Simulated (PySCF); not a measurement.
C₆H₁₁NOSi (SMILES CC/C=C/CO[SiH2]C#N)

| atom | x (Å) | y (Å) | z (Å) |
| --- | --- | --- | --- |
| C | -3.0696 | 1.1181 | -0.7183 |
| C | -2.6217 | -0.2154 | -0.1192 |
| C | -1.1363 | -0.2553 | 0.0362 |
| C | -0.3375 | -1.1102 | -0.5779 |
| C | 1.1553 | -1.1379 | -0.4412 |
| O | 1.6066 | -0.1898 | 0.4826 |
| Si | 3.0801 | 0.3074 | 0.8970 |
| C | 3.9975 | 0.9810 | -0.5959 |
| N | 4.5466 | 1.3778 | -1.5200 |
| H | -2.7522 | 1.9456 | -0.0880 |
| H | -2.6328 | 1.2525 | -1.7051 |
| H | -4.1527 | 1.1500 | -0.8102 |
| H | -3.0869 | -0.3380 | 0.8629 |
| H | -2.9514 | -1.0372 | -0.7578 |
| H | -0.7106 | 0.4946 | 0.6887 |
| H | -0.7296 | -1.8706 | -1.2401 |
| H | 1.6131 | -0.9465 | -1.4227 |
| H | 1.4757 | -2.1398 | -0.1205 |
| H | 3.9473 | -0.7640 | 1.3949 |
| H | 2.7542 | 1.3885 | 1.8095 |

Geometry: GFN2-xTB.

Level of theory: PySCF 2.14.0, PBE0/pcSseg-1, SCF density, gas phase, non-relativistic.

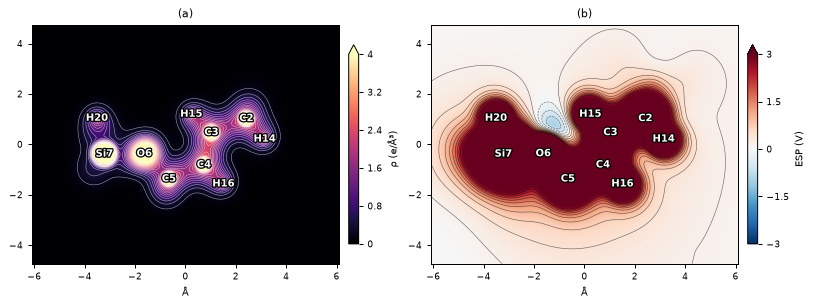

Figure 1. (a) total electron density; (b) electrostatic potential on the plane of atoms C3, C2 and H14.

> Read the bonding off the picture.

The plane passes through C, O, Si and H nuclei. C–C (1.32 Å): ρ at the midpoint is about 2.3 e/Å³. C–O (1.40 Å): ρ is about 2.1 e/Å³ halfway, with its minimum of 1.7 e/Å³ about 0.5 Å from C. Si–O (1.61 Å): ρ is about 1.2 e/Å³ halfway. C–H (1.08 Å): ρ at the midpoint is about 2 e/Å³. C–C (1.49 Å): ρ at the midpoint is about 1.7 e/Å³. In this plane, outside the dense part of the molecule, the potential is most negative (−0.9 V) near O6.

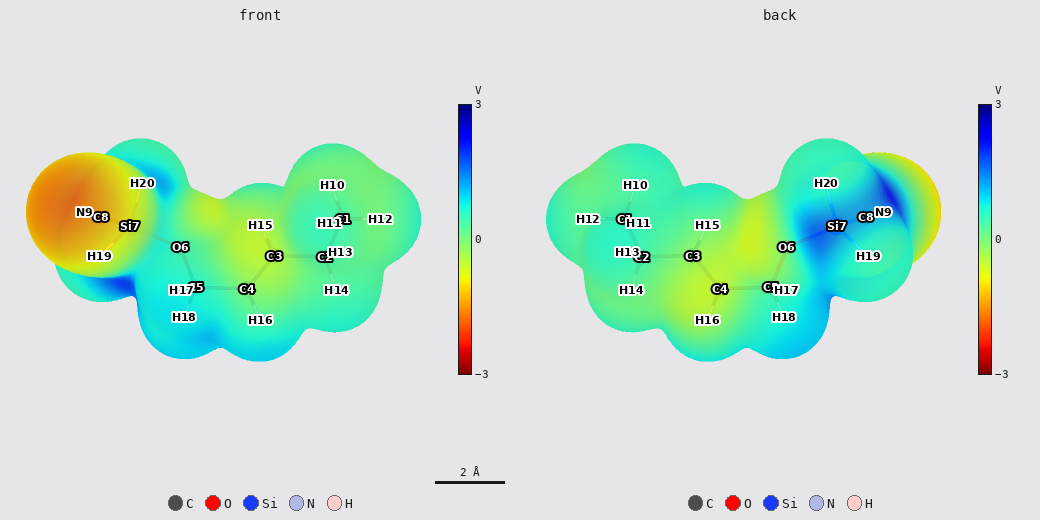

Figure 2. The electrostatic potential painted on the density surface at 0.002 e/bohr³, seen from the front and from behind; the colour scale runs from red (negative) to blue (positive).

> Describe the electrostatic potential map.

The most negative region (about −1.7 V) lies over N9, the most positive (about +2.0 V) over Si7. N9 is a likely acceptor of a hydrogen bond.

Time and hardware: the PBE0/pcSseg-1 NMR shielding run behind this (20 atoms in its input) took 1.8 min on one thread of Intel Xeon at 2.5 GHz, with a peak memory of 0.96 GiB. The host was shared with other jobs, which can slow a run.
